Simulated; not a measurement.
# Single-point calculation of MoTe2

MoTe2 (slab, 6 atoms in the cell), computed with DFT, PBE with spin-orbit coupling, plane waves, PAW.

The run did not end well. The geometry comes from this level: r2scan-rvv10.

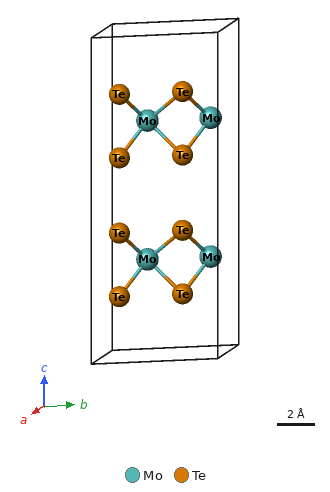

*The input geometry (ball-and-stick view of the 1 × 2 repeat of the cell, with the vacuum cut short, seen slightly off an axis).*

Near neighbours in the crystal (not all of them lie inside the picture): Mo has 6 Te at 2.72 Å; Te has 3 Mo at 2.72 Å.

## What the run reported

| quantity | value |
| --- | --- |
| outcome | stopped at the time limit |
| electrons treated | 92 |
| free energy | −37846.6117 eV |
| Fermi energy | −4.273 eV |
| gap on the k-point mesh | 0.94 eV |
| net moment of the cell | 0.00 μB |
| integrated absolute moment | 0.00 μB |
| largest force (length of the vector) | 0.279 eV/Å |
| hardware | 4 threads of Arm Neoverse V1, 24 GiB of memory available, shared host |
| wall time | 2.6 min (CPU time 10 min) |
| peak memory | 4.3 GiB |

## What went wrong

The run was cut off by its time limit, so the output is incomplete. Notes on the run: an analysis step after the SCF failed.

## Input file
```yaml
crystal:
  lattice:
    - [3.5382824782, 0.0, 0.0]
    - [-1.7691412391, 3.0642425118, 0.0]
    - [0.0, 0.0, 45.5343651168]
  atoms:
    - { symbol: Mo, position: [0.3333333333, 0.6666666667, 0.2213491816] }
    - { symbol: Te, position: [0.6666666667, 0.3333333333, 0.2607981183] }
    - { symbol: Te, position: [0.6666666667, 0.3333333333, 0.1819425654] }
    - { symbol: Mo, position: [0.3333333333, 0.6666666667, 0.3935709985] }
    - { symbol: Te, position: [0.6666666667, 0.3333333333, 0.4329776147] }
    - { symbol: Te, position: [0.6666666667, 0.3333333333, 0.3541220618] }
  periodic: [true, true, false]
kpoints:
  mp_grid: { grid: [12, 12, 1] }
  band_path:
    path: [[0.0, 0.0, 0.0], [0.5, 0.0, 0.0], [0.3333333333, 0.3333333333, 0.0]]
    npoints: 1
hamiltonian:
  xc: pbe
scf:
  occupations: { method: fermi_dirac, width: 0.02 }
  n_extra_bands: 10
magnetization:
  noncollinear: true
  spin_orbit: true
output:
  forces: true
  stress: true
  eigenvalues: true
```

Launched with:
```bash
dft run input.yaml --threads 4 --pin off --max-ram 7372MiB --backend cpu --events-out ev --progress --plain --runs-dir out
```

## Log
```
Warning: crystal.periodic: the lattice vector that does not repeat stood 0.000° off the slab's normal, 45.534 Å along it as the deck builds it. The run solves the slab on a vector along the normal, 46.661 Å long, with every atom where it was (on the deck's vector they left 34.10 Å outside them, and the widest stretch free of ions among them is 4.25 Å). A fractional position that the run reports is one of the run's cell, which starts as this one, and not of the deck's: it goes into a deck with that cell's vectors. The slab on that cell runs as it stands in a deck that lists each atom with its symbol and moment, types crystal.periodic and leaves out crystal.checkpoint, crystal.saddle_side, crystal.structure_sha256, crystal.space_group, crystal.setting, crystal.reduce_to_primitive, crystal.supercell, crystal.defects and each atom's wyckoff. Where those keys changed the vectors of the plane, lay the indices of each lattice_plane and lattice_line anew on these rows. Along the normal they count this vector already. An outside_sphere can name other atoms there (type this run's as sites). In the order of the run's atom list the slab is: crystal.lattice: [[3.5382824782, 0.0, 0.0], [-1.7691412391, 3.0642425118, 0.0], [0.0, -0.0, 46.66144318388017]]; position: [0.3333333333, 0.6666666667000001, 0.2160026301278481]; position: [0.6666666667000001, 0.33333333330000003, 0.25449870235794747]; position: [0.6666666667000001, 0.33333333330000003, 0.17754785617245766]; position: [0.3333333333, 0.6666666667000001, 0.38406453641951643]; position: [0.6666666667000001, 0.33333333330000003, 0.42251931037490686]; position: [0.6666666667000001, 0.33333333330000003, 0.34556846418941706];
crystal.periodic: the lattice vector that does not repeat stood 0.000° off the slab's normal, 45.534 Å along it as the deck builds it. The run solves the slab on a vector along the normal, 46.661 Å long, with every atom where it was (on the deck's vector they left 34.10 Å outside them, and the widest stretch free of ions among them is 4.25 Å). A fractional position that the run reports is one of the run's cell, which starts as this one, and not of the deck's: it goes into a deck with that cell's vectors. The slab on that cell runs as it stands in a deck that lists each atom with its symbol and moment, types crystal.periodic and leaves out crystal.checkpoint, crystal.saddle_side, crystal.structure_sha256, crystal.space_group, crystal.setting, crystal.reduce_to_primitive, crystal.supercell, crystal.defects and each atom's wyckoff. Where those keys changed the vectors of the plane, lay the indices of each lattice_plane and lattice_line anew on these rows. Along the normal they count this vector already. An outside_sphere can name other atoms there (type this run's as sites). In the order of the run's atom list the slab is: crystal.lattice: [[3.5382824782, 0.0, 0.0], [-1.7691412391, 3.0642425118, 0.0], [0.0, -0.0, 46.66144318388017]]; position: [0.3333333333, 0.6666666667000001, 0.2160026301278481]; position: [0.6666666667000001, 0.33333333330000003, 0.25449870235794747]; position: [0.6666666667000001, 0.33333333330000003, 0.17754785617245766]; position: [0.3333333333, 0.6666666667000001, 0.38406453641951643]; position: [0.6666666667000001, 0.33333333330000003, 0.42251931037490686]; position: [0.6666666667000001, 0.33333333330000003, 0.34556846418941706];
scf.n_extra_bands = 10 over 92 filled bands (N_el = 92.0): the run solves 102 bands
Engine: dft, aarch64-unknown-linux-gnu
Pseudopotentials: kind: paw_fr
Pseudopotential: Mo, paw_fr, valence charge 14, recommended cutoff 420 eV (normal), Mo.paw#standard-fr
Pseudopotential: Te, paw_fr, valence charge 16, recommended cutoff 420 eV (normal), Te.paw#standard-fr
Functional definition: PBE
  parameter kappa = 0.804
  parameter beta = 0.06672455060314922
  exchange = pbe_x(kappa = kappa, mu = beta*pi^2/3)
  correlation = pbe_c(beta = beta)
non-collinear run that drives no moment, with spin-orbit: no starting moment large enough to seed its density (crystal.atoms[].spin), no starting occupations that ask for one, no magnetisation constraint and no magnetic field, so the semilocal B_xc is pinned to zero
Crystal: 6 atoms, lattice volume = 505.911 Å³
Basis set: ecut = 420 eV, 9773 PW (Γ), exchange–correlation on 48×48×640 points (8 copies of the dense FFT grid, shifted against one another)
Bands: 102, of which v1, the nominal top of the filled ones, is band 92 counted from 1 (91 counted from 0)
Symmetry: 12 space group operations + 12 with time reversal
Magnetic group: BNS 187.210 (UNI 1440), of the structure as read, at distance tolerance 8.0e-5 Å
k-points: 19 of 144 (time reversal used)
Projection manifold: j_resolved (fully-relativistic pseudo-atomic orbitals)
Non-local potential: Mo, projectors of the file, l = 0: 3, l = 1: 4, l = 2: 4, l = 3: 2
Non-local potential: Te, projectors of the file, l = 0: 2, l = 1: 4, l = 2: 4, l = 3: 4
PAW form: soft (Blöchl's): semilocal exchange-correlation on the pseudo side does not see the compensation charge
PAW one-centre angular grid: Mo, 590 points (default); XC on 64 Gauss nodes
PAW one-centre angular grid: Te, 590 points (default); XC on 64 Gauss nodes
Initial density: superposition of atomic densities (neutral atoms: chi_scale 0, normalization atom)
Initial wavefunctions: pseudopotential atomic-orbital guess
Functional: x = pbe(κ = 0.804, μ = 0.2195149727645171), c = pbe(β = 0.06672455060314922)
SCF iter   1: F=—  HF=-37847.927044 eV  |F-HF|=—  |Δ(HF+E_count)|=         —  Δρ=2.71e-2  dr2=5.04e0  dr2_m=0.00e0 (ungated)  ethr=3.10e-3  |M|=0.00e0 ∫|m|=0.00e0 μB  |m|>n=0.0e0 m-floor=0.0e0 τ_xc=0.0e0  β_m=0.30  ⟨swp⟩=10.8  Hψ=12127  notcnv=0
preconditioner: auto → Resta (q_TF=auto, 2.054 Å⁻¹)  ε∞=3.2  [insulator: Δε(μ)=0.970 eV  Ē_g=6.608 eV  σ=0.020 eV  W_gap=1.00  n_scr=36 (ndim 8)  ℏωp=9.9 eV  f_vac=0.667  D(μ)=0.00/eV (n_scr^D=0)  ε∞_Penn≈3.2  vacuum switching on, ρ_ref=3.2e-3 e/Å³]
spin=Noncollinear: Resta preconditioning applied to the charge; magnetization (m_x, m_y, m_z) channels mix plain (no charge-response kernel on spin).
SCF iter   2: F=—  HF=-37847.003905 eV  |F-HF|=—  |Δ(HF+E_count)|=   9.23e-1  Δρ=1.20e-2  dr2=1.68e0  dr2_m=0.00e0 (ungated)  ethr=3.10e-3  |M|=0.00e0 ∫|m|=0.00e0 μB  |m|>n=0.0e0 m-floor=0.0e0 τ_xc=0.0e0  β_m=0.35  ⟨swp⟩=3.1  Hψ=3739  notcnv=0  defer=62
SCF iter   3: F=—  HF=-37846.738565 eV  |F-HF|=—  |Δ(HF+E_count)|=   2.65e-1  Δρ=9.09e-3  dr2=4.76e-1  dr2_m=0.00e0 (ungated)  ethr=1.82e-3  |M|=0.00e0 ∫|m|=0.00e0 μB  |m|>n=0.0e0 m-floor=0.0e0 τ_xc=0.0e0  β_m=0.52  ⟨swp⟩=3.0  Hψ=2947  notcnv=0  defer=62
SCF iter   4: F=—  HF=-37846.612679 eV  |F-HF|=—  |Δ(HF+E_count)|=   1.26e-1  Δρ=2.24e-3  dr2=4.02e-2  dr2_m=0.00e0 (ungated)  ethr=5.17e-4  |M|=0.00e0 ∫|m|=0.00e0 μB  |m|>n=0.0e0 m-floor=0.0e0 τ_xc=0.0e0  β_m=0.65  ⟨swp⟩=3.2  Hψ=4004  notcnv=0  defer=62
SCF iter   5: F=—  HF=-37846.611446 eV  |F-HF|=—  |Δ(HF+E_count)|=   1.23e-3  Δρ=6.35e-4  dr2=6.82e-3  dr2_m=0.00e0 (ungated)  ethr=4.37e-5  |M|=0.00e0 ∫|m|=0.00e0 μB  |m|>n=0.0e0 m-floor=0.0e0 τ_xc=0.0e0  β_m=0.79  ⟨swp⟩=4.1  Hψ=3809  notcnv=0  defer=62
SCF iter   6: F=—  HF=-37846.611522 eV  |F-HF|=—  |Δ(HF+E_count)|=   7.58e-5  Δρ=1.30e-4  dr2=5.94e-4  dr2_m=0.00e0 (ungated)  ethr=7.42e-6  |M|=0.00e0 ∫|m|=0.00e0 μB  |m|>n=0.0e0 m-floor=0.0e0 τ_xc=0.0e0  β_m=0.77  ⟨swp⟩=3.0  Hψ=3463  notcnv=0  defer=64
SCF iter   7: F=—  HF=-37846.611616 eV  |F-HF|=—  |Δ(HF+E_count)|=   9.44e-5  Δρ=1.37e-4  dr2=9.00e-4  dr2_m=0.00e0 (ungated)  ethr=6.46e-7  |M|=0.00e0 ∫|m|=0.00e0 μB  |m|>n=0.0e0 m-floor=0.0e0 τ_xc=0.0e0  β_m=0.77  ⟨swp⟩=3.4  Hψ=3610  notcnv=0  defer=64
SCF iter   8: F=—  HF=-37846.611571 eV  |F-HF|=—  |Δ(HF+E_count)|=   4.51e-5  Δρ=7.00e-5  dr2=8.46e-5  dr2_m=0.00e0 (ungated)  ethr=6.46e-7  |M|=0.00e0 ∫|m|=0.00e0 μB  |m|>n=0.0e0 m-floor=0.0e0 τ_xc=0.0e0  β_m=0.76  ⟨swp⟩=2.8  Hψ=2594  notcnv=0  defer=64
SCF iter   9: F=—  HF=-37846.611671 eV  |F-HF|=—  |Δ(HF+E_count)|=   9.96e-5  Δρ=1.63e-5  dr2=5.16e-6  dr2_m=0.00e0 (ungated)  ethr=9.19e-8  |M|=0.00e0 ∫|m|=0.00e0 μB  |m|>n=0.0e0 m-floor=0.0e0 τ_xc=0.0e0  β_m=0.88  ⟨swp⟩=3.2  Hψ=3282  notcnv=0  defer=64
SCF iter  10: F=—  HF=-37846.611671 eV  |F-HF|=—  |Δ(HF+E_count)|=   1.59e-7  Δρ=2.69e-6  dr2=1.26e-7  dr2_m=0.00e0 (ungated)  ethr=5.61e-9  |M|=0.00e0 ∫|m|=0.00e0 μB  |m|>n=0.0e0 m-floor=0.0e0 τ_xc=0.0e0  β_m=0.89  ⟨swp⟩=3.4  Hψ=3703  notcnv=0  defer=64
SCF iter  11: F=-37846.611671 eV  HF=-37846.611671 eV  |F-HF|=1.50e-9  |Δ(HF+E_count)|=   5.70e-8  Δρ=7.71e-7  dr2=8.45e-9  dr2_m=0.00e0 (ungated)  ethr=1.09e-10  |M|=0.00e0 ∫|m|=0.00e0 μB  |m|>n=0.0e0 m-floor=0.0e0 τ_xc=0.0e0  ⟨swp⟩=18.6  Hψ=11863  notcnv=0
SCF 1 converged in 11 iterations: F = -37846.611671 eV  dr2 = 8.45e-9
  greatest PAW one-centre occupation: 0.998 electrons in one spin orbital (limit 2), on the Mo atom at site 3 (counted from 0), in its partial waves of l = 0
```

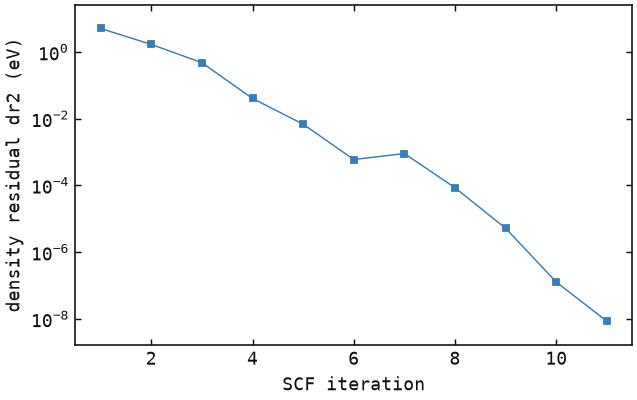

*Convergence of the self-consistent field: density residual dr2 against the SCF iteration.*

The residual falls almost steadily, with no more than small rises. The field converged; the run failed or was cut off later.

```
NSCF: frozen V_eff on 3 k-points
WARN: the run was ended behind the SCF: a stop ahead of an NSCF pass. The result of record stands; what else was asked for is given out only as far as it was finished by then, or is formed of that. The run will not end as completed
SCF converged after 11 iterations
Magnetization: |M| = 0.0000 μB,  M = (+0.0000, +0.0000, +0.0000) μB
Absolute magnetization: 0.0000 μB (∫|m|)
  site 0: m = (+0.0000, +0.0000, +0.0000) μB, |m| = 0.0000 μB  (R = 1.12 Å)
  site 1: m = (+0.0000, +0.0000, +0.0000) μB, |m| = 0.0000 μB  (R = 1.12 Å)
  site 2: m = (+0.0000, +0.0000, +0.0000) μB, |m| = 0.0000 μB  (R = 1.12 Å)
  site 3: m = (+0.0000, +0.0000, +0.0000) μB, |m| = 0.0000 μB  (R = 1.12 Å)
  site 4: m = (+0.0000, +0.0000, +0.0000) μB, |m| = 0.0000 μB  (R = 1.12 Å)
  site 5: m = (+0.0000, +0.0000, +0.0000) μB, |m| = 0.0000 μB  (R = 1.12 Å)
Free energy (F): -37846.611671 eV
Harris-Foulkes:  -37846.611671 eV  (|F-HF|=1.50e-9)
Internal energy: -37846.611671 eV  (E = F + TS)
E sigma→0 (E₀):  -37846.611671 eV
Fermi energy:    -4.273258 eV
--- Per-component energies (eV) ---
  E_band       = -2720.321877
  E_kinetic    = 1609.081616
  E_local      = -489177.647291  (includes V_loc(G=0)·N_el)
  E_nonlocal   = -951.330827
  E_hartree    = 244243.500794
  E_xc         = -865.621986
  E_vxc        = -876.332585  (∫ρ·V_xc dr)
  E_paw        = -25067.905888  (= ΣΔE_a)
  E_vpaw       = -1811.108837  (= ΣTr[D̂ρ^β])
  E_aug_tail   = -0.000611  (compensation charges beyond the density's cutoff)
  E_ewald      = 232363.312523
  E_smearing   = -0.000000  (= −TS)
  E_closure    = 0.000000  (closes the sum)
  Σ components = -37846.611671   (vs F -37846.611671, Δ=0.00e0)
--- Forces (eV/Å), atoms counted from 1 ---
  atom   1  Mo    -0.00000000    -0.00000000     0.00001172
  atom   2  Te     0.00000000     0.00000000     0.20261485
  atom   3  Te     0.00000000     0.00000000    -0.27936784
  atom   4  Mo     0.00000000    -0.00000000    -0.00001172
  atom   5  Te     0.00000000     0.00000000     0.27936784
  atom   6  Te     0.00000000     0.00000000    -0.20261485
  max |Σ_I F_I| component: 3.35e-17 eV/Å
--- 2D stress c σ (N/m, compression-positive) ---
        2.203342       0.000000       0.000000
        0.000000       2.203342       0.000000
        0.000000       0.000000       0.000000
  P = ½ c Tr σ = 2.2033 N/m
--- Band table (eV; the first three rows and the last of 19) ---
  k-point 0: bands = ["-65.5138", "-65.5138", "-65.5138", "-65.5138", "-42.1878", "-42.1878", "-42.1878", "-42.1878", "-42.1838", "-42.1838", "-42.1838", "-42.1838", "-42.1322", "-42.1322", "-42.1321", "-42.1321", "-42.1239", "-42.1239", "-42.1238", "-42.1238", "-41.3321", "-41.3321", "-41.3321", "-41.3321", "-40.7346", "-40.7346", "-40.7346", "-40.7346", "-40.7207", "-40.7207", "-40.7207", "-40.7207", "-40.6927", "-40.6927", "-40.6926", "-40.6926", "-40.6796", "-40.6796", "-40.6795", "-40.6795", "-40.6582", "-40.6582", "-40.6580", "-40.6580", "-40.6436", "-40.6436", "-40.6434", "-40.6434", "-38.8533", "-38.8533", "-38.8533", "-38.8533", "-38.7623", "-38.7623", "-38.7623", "-38.7623", "-17.4908", "-17.4908", "-17.4563", "-17.4563", "-16.5327", "-16.5327", "-16.4752", "-16.4752", "-10.0048", "-10.0048", "-9.7644", "-9.7644", "-7.0513", "-7.0513", "-6.7319", "-6.7319", "-6.5265", "-6.5265", "-6.5242", "-6.5242", "-6.4958", "-6.4958", "-6.1970", "-6.1970", "-5.9394", "-5.9394", "-5.9302", "-5.9302", "-5.6371", "-5.6371", "-5.6337", "-5.6337", "-5.3839", "-5.3839", "-5.0821", "-5.0821", "-2.1167", "-2.1167", "-2.0858", "-2.0858", "-1.7827 (-1.7827°)", "-1.7827 (-1.7827°)", "-1.7615", "-1.7615", "-1.4705", "-1.4705"]
  k-point 1: bands = ["-65.5132", "-65.5132", "-65.5132", "-65.5132", "-42.1873", "-42.1873", "-42.1873", "-42.1873", "-42.1836", "-42.1836", "-42.1836", "-42.1836", "-42.1317", "-42.1317", "-42.1316", "-42.1316", "-42.1241", "-42.1241", "-42.1240", "-42.1240", "-41.3362", "-41.3362", "-41.3361", "-41.3361", "-40.7350", "-40.7350", "-40.7343", "-40.7343", "-40.7214", "-40.7214", "-40.7207", "-40.7207", "-40.6915", "-40.6915", "-40.6914", "-40.6914", "-40.6787", "-40.6787", "-40.6787", "-40.6787", "-40.6579", "-40.6579", "-40.6573", "-40.6573", "-40.6426", "-40.6426", "-40.6419", "-40.6419", "-38.8529", "-38.8529", "-38.8528", "-38.8528", "-38.7681", "-38.7681", "-38.7681", "-38.7681", "-17.3954", "-17.3954", "-17.3608", "-17.3608", "-16.4664", "-16.4664", "-16.4097", "-16.4097", "-9.9018", "-9.9018", "-9.6613", "-9.6613", "-7.1612", "-7.1612", "-6.8903", "-6.8903", "-6.7184", "-6.7184", "-6.5985", "-6.5985", "-6.4522", "-6.4522", "-6.4040", "-6.4040", "-5.9982", "-5.9982", "-5.9511", "-5.9511", "-5.6830", "-5.6830", "-5.5746", "-5.5746", "-5.3609", "-5.3609", "-5.0920", "-5.0920", "-2.3208", "-2.3208", "-2.2712", "-2.2712", "-2.1684", "-2.1684", "-2.0932", "-2.0932", "-1.6157", "-1.6157"]
  k-point 2: bands = ["-65.5117", "-65.5117", "-65.5117", "-65.5117", "-42.1859", "-42.1859", "-42.1859", "-42.1859", "-42.1832", "-42.1832", "-42.1832", "-42.1832", "-42.1305", "-42.1305", "-42.1304", "-42.1304", "-42.1248", "-42.1248", "-42.1247", "-42.1247", "-41.3473", "-41.3473", "-41.3472", "-41.3472", "-40.7351", "-40.7351", "-40.7339", "-40.7339", "-40.7217", "-40.7217", "-40.7207", "-40.7207", "-40.6898", "-40.6898", "-40.6898", "-40.6898", "-40.6763", "-40.6763", "-40.6762", "-40.6762", "-40.6569", "-40.6569", "-40.6558", "-40.6558", "-40.6393", "-40.6393", "-40.6382", "-40.6382", "-38.8525", "-38.8525", "-38.8524", "-38.8524", "-38.7829", "-38.7829", "-38.7829", "-38.7829", "-17.1183", "-17.1183", "-17.0835", "-17.0835", "-16.2742", "-16.2742", "-16.2198", "-16.2198", "-9.6173", "-9.6173", "-9.3798", "-9.3798", "-7.4998", "-7.4998", "-7.4096", "-7.4096", "-7.2435", "-7.2435", "-7.0835", "-7.0835", "-6.2918", "-6.2918", "-6.2814", "-6.2814", "-6.2405", "-6.2405", "-6.2167", "-6.2167", "-5.8235", "-5.8235", "-5.5892", "-5.5892", "-5.4021", "-5.4021", "-5.2124", "-5.2124", "-2.9893", "-2.9893", "-2.8289", "-2.8289", "-2.7155", "-2.7155", "-2.5761", "-2.5761", "-2.1416", "-2.1416"]
  k-point 18: bands = ["-65.5043", "-65.5043", "-65.5042", "-65.5042", "-42.1877", "-42.1877", "-42.1814", "-42.1814", "-42.1759", "-42.1759", "-42.1756", "-42.1755", "-42.1336", "-42.1335", "-42.1286", "-42.1285", "-42.1236", "-42.1235", "-42.1193", "-42.1192", "-41.4071", "-41.4070", "-41.3905", "-41.3905", "-40.7241", "-40.7241", "-40.7227", "-40.7227", "-40.7217", "-40.7217", "-40.7197", "-40.7197", "-40.6995", "-40.6995", "-40.6818", "-40.6818", "-40.6817", "-40.6817", "-40.6582", "-40.6579", "-40.6558", "-40.6557", "-40.6467", "-40.6465", "-40.6288", "-40.6286", "-40.6128", "-40.6128", "-38.8786", "-38.8786", "-38.8495", "-38.8495", "-38.8412", "-38.8412", "-38.8348", "-38.8348", "-15.2280", "-15.1958", "-15.1925", "-15.1597", "-14.9785", "-14.9752", "-14.9410", "-14.9378", "-9.5905", "-9.5680", "-9.4533", "-9.4224", "-9.2629", "-9.2369", "-9.0928", "-9.0587", "-8.8794", "-8.8457", "-8.5708", "-8.5341", "-8.2327", "-8.2068", "-7.9121", "-7.7310", "-7.7044", "-7.6301", "-7.6038", "-7.5604", "-6.7360", "-6.7093", "-6.4718", "-6.4452", "-4.9902", "-4.9623", "-4.7781", "-4.7379", "-3.7969", "-3.7905", "-3.7620", "-3.7547", "-3.0813", "-3.0218", "-2.9021", "-2.8305", "-2.4774", "-2.3436"]
  ° read free of the cell's end (the report's vacuum.weakly_bound_levels)
Error: SIGTERM received: cancelled by the caller ahead of an NSCF pass, in an analysis behind the self-consistent cycle: that cycle's result was reported, and what else the deck asks for behind it is given out only as far as it was finished by then, or is formed of that: a resume of the run directory makes the rest
```
